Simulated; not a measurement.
# Geometry relaxation, with input and output: Hf4S9 (part 1 of 3)

Hf4S9 (slab, 13 atoms in the cell), computed with DFT PBE+D3(BJ), scalar-relativistic, plane waves, PAW, PAW set soft_1, spin-polarised.

The input holds or restrains some coordinates. Forces given for the steps count only the free coordinates. Figures and captions count atoms from 1; the log counts them from 0 in places.

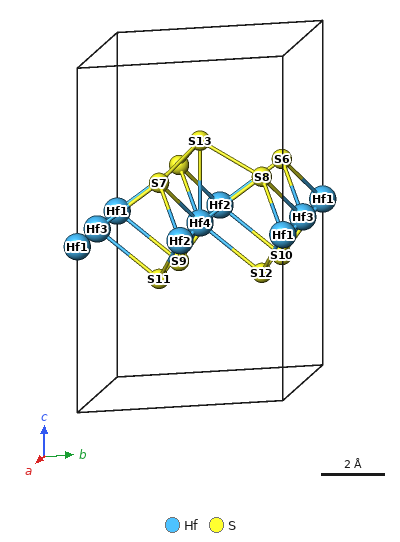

The structure as given in the input (ball-and-stick view of the cell of the calculation, with the vacuum cut short, seen slightly off an axis; atoms are numbered from 1 in the order of the input). An atom can appear more than once, as a periodic image.

### Input file
```yaml
crystal:
  lattice:
    - [7.025786096, -1.0e-10, 0.0]
    - [-3.5128930479, 6.0845092407, 0.0]
    - [0.0, 0.0, 18.6400024614]
  atoms:
    - { symbol: Hf, position: [0.0, 0.0, 0.2988197691] }
    - { symbol: Hf, position: [0.0, 0.5, 0.2988197691] }
    - { symbol: Hf, position: [0.5, 0.0, 0.2988197691] }
    - { symbol: Hf, position: [0.5, 0.5, 0.2988197691] }
    - { symbol: S, position: [0.1666666667, 0.3333333333, 0.3830472918] }
    - { symbol: S, position: [0.1666666667, 0.8333333333, 0.3830472918] }
    - { symbol: S, position: [0.6666666667, 0.3333333333, 0.3830472918] }
    - { symbol: S, position: [0.6666666667, 0.8333333333, 0.3830472918] }
    - { symbol: S, position: [0.1666666667, 0.3333333333, 0.2145922463] }
    - { symbol: S, position: [0.1666666667, 0.8333333333, 0.2145922463] }
    - { symbol: S, position: [0.6666666667, 0.3333333333, 0.2145922463] }
    - { symbol: S, position: [0.6666666667, 0.8333333333, 0.2145922463] }
    - { symbol: S, position: [0.5, 0.5, 0.4431131771], spin: 2.0 }
basis:
  ecutwfc: 420
kpoints:
  mp_grid: { grid: [6, 6, 1] }
hamiltonian:
  xc: pbe
  pseudopotentials: { kind: paw, paw: { folder: soft_1 } }
  dispersion: d3bj
scf:
  occupations: { method: gaussian, width: 0.05 }
output:
  forces: true
  eigenvalues: true
  populations: true
magnetization:
  spin_polarized: true
relax:
  adjacent_minimum: "off"
  f_tol: 0.025
  max_steps: 16
  constraints:
    - { sites: [0, 1, 2, 3, 4, 5, 6, 7, 8, 9, 10, 11] }
    - { sites: [12], fix: xy }
efield:
  axis: 3
  dipole_correction: true
  ramp_width: 0.04
```

Launched with:
```bash
dft run input.yaml --threads 2 --pin off --max-ram 6144MiB --backend cpu --events-out ev --progress --plain --runs-dir out
```

### The program's output
```
Engine: dft, aarch64-unknown-linux-gnu
Pseudopotentials: kind: paw
Pseudopotential: Hf, paw, valence charge 26, recommended cutoff 420 eV (normal), [file]
Pseudopotential: S, paw, valence charge 6, recommended cutoff 420 eV (normal), [file]
Functional definition: PBE
  parameter kappa = 0.804
  parameter beta = 0.06672455060314922
  exchange = pbe_x(kappa = kappa, mu = beta*pi^2/3)
  correlation = pbe_c(beta = beta)
Crystal: 13 atoms, lattice volume = 796.831 Å³
Basis set: ecut = 420 eV, 15537 PW (Γ), exchange–correlation on 96×96×250 points (8 copies of the dense FFT grid, shifted against one another)
Bands: 96, of which v1, the nominal top of the filled ones, is band 79 counted from 1 (78 counted from 0)
Symmetry: 6 space group operations
k-points: 7 of 36 (time reversal used)
Non-local potential: Hf, projectors of the file, l = 0: 3, l = 1: 2, l = 2: 2, l = 3: 3
Non-local potential: S, projectors of the file, l = 0: 2, l = 1: 2, l = 2: 1
PAW form: soft (Blöchl's): semilocal exchange-correlation on the pseudo side does not see the compensation charge
PAW one-centre angular grid: Hf, 590 points (default); XC on 64 Gauss nodes
PAW one-centre angular grid: S, 110 points (default); XC on 64 Gauss nodes
Initial density: superposition of atomic densities (neutral atoms: chi_scale 0, normalization atom)
Starting moments: Σ|m| = 2 μB on 1 of 13 sites
Initial wavefunctions: pseudopotential atomic-orbital guess
Functional: x = pbe(κ = 0.804, μ = 0.2195149727645171), c = pbe(β = 0.06672455060314922)
SCF iter   1: F=—  HF=-71027.300653 eV  |F-HF|=—  |Δ(HF+E_count)|=         —  Δρ=1.56e-2 (↑1.56e-2 ↓1.44e-2)  dr2=1.27e1  dr2_m=1.76e-1  M=1.555 μB ∫|m|=1.648 μB  β_m=1.00  ethr=3.10e-3  p=0.000 e·Å  D=7.47e-6 V/Å  ΔV_dip=-0.00 eV  dr2_dipole=9.00e-1  V_vac-E_F(+/−)=6.27/6.27 eV  ⟨swp⟩=7.9  Hψ=6144  notcnv=0  defer=22
Mixer restart at iter 1: flushing history
efield: sawtooth ramp at fractional position 0.8089 (placed from the atoms, in the widest stretch of the axis that holds none; the zero of the levels goes with the place), width 0.0400; the density the first Hamiltonian is built on has a dipole p = 0.000 e·Å; the dipole correction subtracts the counter field D = 7.47e-6 V/Å, which shifts the + side's vacuum level by -0.00 eV against the − side's; the planar-averaged density in the ramp window peaks in size at 3.7e-6 e/Å³
preconditioner: auto → LDOS  [metal: Δε(μ)=0.002 eV  Ē_g=11.377 eV  σ=0.050 eV  W_gap=0.03  n_scr=126 (ndim 8)  ℏωp=14.8 eV  f_vac=0.632  D(μ)=13.30/eV (n_scr^D=64)]
spin=Collinear: LDOS preconditioning applied to the charge; magnetization (m = ρ↑ − ρ↓) channel mixes plain (no charge-response kernel on spin).
SCF iter   2: F=—  HF=-71025.574347 eV  |F-HF|=—  |Δ(HF+E_count)|=    1.73e0  Δρ=9.89e-3 (↑9.89e-3 ↓9.47e-3)  dr2=6.06e0  dr2_m=1.47e-2  M=1.440 μB ∫|m|=1.536 μB  β_m=0.48  ethr=3.10e-3  p=0.003 e·Å  D=5.72e-4 V/Å  ΔV_dip=-0.01 eV  dr2_dipole=6.56e-1  V_vac-E_F(+/−)=5.96/5.97 eV  ⟨swp⟩=2.5  Hψ=1945  notcnv=0  defer=168
density mixer auto → msr1: a metal under ldos (density of states about μ 0.49 of a free-electron gas's, 126 screened modes)
SCF iter   3: F=—  HF=-71024.524901 eV  |F-HF|=—  |Δ(HF+E_count)|=    1.05e0  Δρ=4.91e-3 (↑4.58e-3 ↓4.91e-3)  dr2=1.21e0  dr2_m=3.21e-2  M=1.122 μB ∫|m|=1.250 μB  β_m=0.67  ethr=3.10e-3  p=0.076 e·Å  D=1.72e-2 V/Å  ΔV_dip=-0.32 eV  dr2_dipole=2.06e-1  V_vac-E_F(+/−)=5.44/5.76 eV  ⟨swp⟩=2.5  Hψ=2042  notcnv=0  defer=168
SCF iter   4: F=—  HF=-71024.578353 eV  |F-HF|=—  |Δ(HF+E_count)|=   5.35e-2  Δρ=1.97e-3 (↑1.97e-3 ↓1.85e-3)  dr2=1.13e-1  dr2_m=7.23e-3  M=0.714 μB ∫|m|=0.811 μB  β_m=0.61  ethr=7.66e-4  p=0.189 e·Å  D=4.30e-2 V/Å  ΔV_dip=-0.80 eV  dr2_dipole=1.70e-2  V_vac-E_F(+/−)=5.15/5.96 eV  ⟨swp⟩=4.0  Hψ=2736  notcnv=0  defer=168
SCF iter   5: F=—  HF=-71024.565719 eV  |F-HF|=—  |Δ(HF+E_count)|=         —  Δρ=9.93e-4 (↑9.93e-4 ↓9.83e-4)  dr2=2.39e-2  dr2_m=3.15e-3  M=0.558 μB ∫|m|=0.638 μB  β_m=0.61  ethr=7.18e-5  p=0.229 e·Å  D=5.20e-2 V/Å  ΔV_dip=-0.97 eV  dr2_dipole=1.74e-3  V_vac-E_F(+/−)=5.02/5.99 eV  ⟨swp⟩=2.1  Hψ=2522  notcnv=0  defer=168
SCF iter   6: F=—  HF=-71024.572280 eV  |F-HF|=—  |Δ(HF+E_count)|=   6.56e-3  Δρ=6.80e-4 (↑6.68e-4 ↓6.80e-4)  dr2=5.05e-3  dr2_m=2.58e-3  M=0.384 μB ∫|m|=0.455 μB  β_m=0.80  ethr=1.51e-5  p=0.249 e·Å  D=5.66e-2 V/Å  ΔV_dip=-1.06 eV  dr2_dipole=7.22e-4  V_vac-E_F(+/−)=4.97/6.03 eV  ⟨swp⟩=2.0  Hψ=2216  notcnv=0  defer=168
SCF iter   7: F=—  HF=-71024.581141 eV  |F-HF|=—  |Δ(HF+E_count)|=   8.86e-3  Δρ=3.53e-4 (↑3.53e-4 ↓3.53e-4)  dr2=2.00e-3  dr2_m=6.75e-4  M=0.187 μB ∫|m|=0.235 μB  β_m=0.77  ethr=3.19e-6  p=0.267 e·Å  D=6.06e-2 V/Å  ΔV_dip=-1.13 eV  dr2_dipole=2.65e-6  V_vac-E_F(+/−)=4.94/6.07 eV  ⟨swp⟩=3.0  Hψ=2782  notcnv=0  defer=168
SCF iter   8: F=—  HF=-71024.582414 eV  |F-HF|=—  |Δ(HF+E_count)|=   1.27e-3  Δρ=1.71e-4 (↑1.71e-4 ↓1.67e-4)  dr2=5.38e-4  dr2_m=1.33e-4  M=0.101 μB ∫|m|=0.134 μB  β_m=0.72  ethr=1.27e-6  p=0.274 e·Å  D=6.23e-2 V/Å  ΔV_dip=-1.16 eV  dr2_dipole=4.00e-5  V_vac-E_F(+/−)=4.92/6.08 eV  ⟨swp⟩=3.0  Hψ=2961  notcnv=0  defer=168
SCF iter   9: F=—  HF=-71024.582699 eV  |F-HF|=—  |Δ(HF+E_count)|=   2.86e-4  Δρ=9.79e-5 (↑9.78e-5 ↓9.79e-5)  dr2=3.98e-5  dr2_m=6.28e-5  M=0.074 μB ∫|m|=0.097 μB  β_m=0.83  ethr=3.41e-7  p=0.272 e·Å  D=6.17e-2 V/Å  ΔV_dip=-1.15 eV  dr2_dipole=1.87e-8  V_vac-E_F(+/−)=4.93/6.08 eV  ⟨swp⟩=2.2  Hψ=2460  notcnv=0  defer=168
SCF iter  10: F=—  HF=-71024.583035 eV  |F-HF|=—  |Δ(HF+E_count)|=   3.36e-4  Δρ=5.65e-5 (↑5.52e-5 ↓5.65e-5)  dr2=3.19e-5  dr2_m=1.78e-5  M=0.042 μB ∫|m|=0.055 μB  β_m=0.75  ethr=2.52e-8  p=0.271 e·Å  D=6.16e-2 V/Å  ΔV_dip=-1.15 eV  dr2_dipole=3.90e-7  V_vac-E_F(+/−)=4.93/6.07 eV  ⟨swp⟩=3.5  Hψ=3319  notcnv=0  defer=168
SCF iter  11: F=—  HF=-71024.583137 eV  |F-HF|=—  |Δ(HF+E_count)|=   1.02e-4  Δρ=3.09e-5 (↑3.09e-5 ↓2.86e-5)  dr2=1.12e-5  dr2_m=5.24e-6  M=0.021 μB ∫|m|=0.029 μB  β_m=0.74  ethr=2.02e-8  p=0.271 e·Å  D=6.16e-2 V/Å  ΔV_dip=-1.15 eV  dr2_dipole=4.86e-8  V_vac-E_F(+/−)=4.93/6.08 eV  ⟨swp⟩=3.0  Hψ=2996  notcnv=0  defer=168
SCF iter  12: F=—  HF=-71024.583174 eV  |F-HF|=—  |Δ(HF+E_count)|=   3.65e-5  Δρ=1.57e-5 (↑1.57e-5 ↓1.46e-5)  dr2=1.56e-6  dr2_m=1.44e-6  M=0.008 μB ∫|m|=0.012 μB  β_m=0.77  ethr=7.09e-9  p=0.271 e·Å  D=6.16e-2 V/Å  ΔV_dip=-1.15 eV  dr2_dipole=3.94e-8  V_vac-E_F(+/−)=4.93/6.08 eV  ⟨swp⟩=2.9  Hψ=2835  notcnv=0  defer=168
SCF iter  13: F=—  HF=-71024.583180 eV  |F-HF|=—  |Δ(HF+E_count)|=   6.64e-6  Δρ=6.64e-6 (↑6.64e-6 ↓6.50e-6)  dr2=6.16e-7  dr2_m=2.49e-7  M=0.003 μB ∫|m|=0.005 μB  β_m=0.78  ethr=9.86e-10  p=0.271 e·Å  D=6.16e-2 V/Å  ΔV_dip=-1.15 eV  dr2_dipole=2.19e-9  V_vac-E_F(+/−)=4.93/6.08 eV  ⟨swp⟩=3.0  Hψ=2992  notcnv=0  defer=168
SCF iter  14: F=—  HF=-71024.583181 eV  |F-HF|=—  |Δ(HF+E_count)|=   1.24e-6  Δρ=2.57e-6 (↑2.57e-6 ↓2.49e-6)  dr2=9.32e-8  dr2_m=3.12e-8  M=0.001 μB ∫|m|=0.002 μB  β_m=0.77  ethr=3.90e-10  p=0.271 e·Å  D=6.16e-2 V/Å  ΔV_dip=-1.15 eV  dr2_dipole=2.71e-9  V_vac-E_F(+/−)=4.93/6.08 eV  ⟨swp⟩=2.8  Hψ=2611  notcnv=0  defer=168
SCF iter  15: F=-71024.583182 eV  HF=-71024.583182 eV  |F-HF|=5.14e-8  |Δ(HF+E_count)|=   2.05e-7  Δρ=1.01e-6 (↑1.01e-6 ↓1.00e-6)  dr2=1.36e-8  dr2_m=4.73e-9  M=0.000 μB ∫|m|=0.000 μB  ethr=5.90e-11  p=0.271 e·Å  D=6.16e-2 V/Å  ΔV_dip=-1.15 eV  dr2_dipole=1.43e-10  V_vac-E_F(+/−)=4.93/6.08 eV  ⟨swp⟩=12.9  Hψ=7070  notcnv=0
WARN: the starting moments were not kept: the SCF closed with an absolute magnetisation of 3.7e-4 μB, where they sum to 2 μB in size (1 site). That is at most 0.1 of that sum. Measured as dr2_m measures the in/out step, that magnetisation stands 3.3e-9 eV from none, at or under the dr2_threshold of 1.6e-5 eV: it is no larger than a step whose dr2_m would equal this threshold. The system may hold no moment; this SCF shows only that its start led to no more than that. To try another start: raise the starting moments (crystal.atoms[].spin, magnetization.per_species, magnetization.initial_magnetization, or on a non-collinear deck that types none of these the spinor_matrix: blocks that start its atoms; where the total moment is fixed, keep their sum and leave initial_magnetization as it is; typed ones take the place of any that the run laid by itself, positive ones on a crystal's lanthanoids without a Hubbard term where scf.initial_density.shell_occupations: [] is typed) or, if the notice of its spin-set hold's release reads "site moments contracting" or "site moments show no strong build", lengthen the hold (scf.mixing.spin_hold: { on: { confirm: 4 } }). Each may lead to a state that holds a moment. A second SCF, from the converged charge density, with the starting moments and any scf.initial_density.shell_occupations laid on it anew, would have followed, and was not run: the deck does not ask for one (magnetization.retry_lost_moments is false, the default). To let it run, set magnetization.retry_lost_moments: true and run the deck again, where that key's refused combinations let it; where memory then withholds it, that run's warning says so.
SCF 1 converged in 15 iterations: F = -71024.583182 eV  dr2 = 1.36e-8
  greatest PAW one-centre occupation: 0.999 electrons in one spin orbital (limit 2), on the Hf atom at site 1 (counted from 0), in its partial waves of l = 0
relax step   1: F+E_penalty+E_count = -71024.58318170 eV  Δ(F+E_penalty+E_count) = +0.000e0 eV  max|allowed force component| = 1.986e-1 eV/Å  Δτ_max = 0.0000 Å  (15 SCF iters, dr2 threshold 1.56e-5 eV, accepted)
Initial density: handed on by an earlier stage of this run
Starting moments: Σ|m| = 2 μB on 1 of 13 sites; this step starts from the density that it was given
Initial wavefunctions: those handed on with the density
iter 1 solved again at ethr=1.34e-6 eV; its pass at ethr=3.10e-3 eV (dr2=2.12e-3 eV) is discarded
```

Cost: a run of the PBE+D3(BJ) relaxation behind this (13 atoms in its input) needed 2.5 min (wall time) on 2 threads of Intel Xeon 6975P-C (Granite Rapids), with a peak memory of 1.7 GiB. The host was shared with other jobs. The program was a development build.
